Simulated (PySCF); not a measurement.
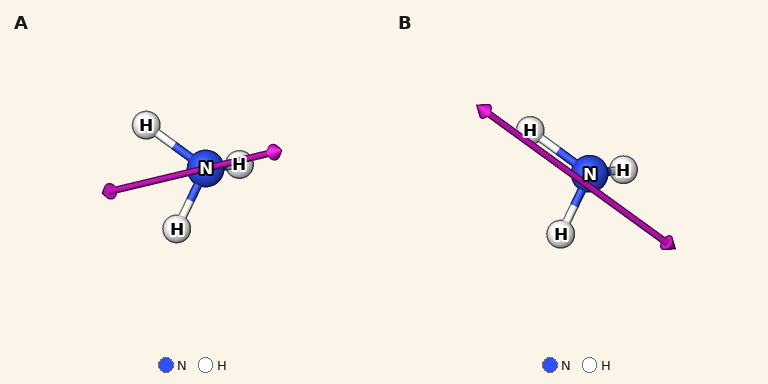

The double arrows show the directions of two transition dipoles from the ground state (lengths mean nothing). Geometry: a frame of a GFN2-xTB molecular-dynamics simulation, not a minimum. Method: TDDFT PBE0/def2-SVPD, vertical, gas phase, core orbitals frozen in the response (PySCF 2.14.0).

> One belongs to singlet state 1 and one to singlet state 2. Which is which?

A: state 1, 7.07 eV (175 nm), oscillator strength 0.083, mainly HOMO → LUMO (weight 1.00).
B: state 2, 9.08 eV (137 nm), oscillator strength 0.026, mainly HOMO → LUMO+1 (weight 0.99).

Run time: the TDDFT PBE0/def2-SVPD run behind this (4 atoms in its input) took 0.88 s of wall time on one thread of Arm Neoverse N1, with a peak memory of 0.25 GiB. The host was shared, so the time is rough.
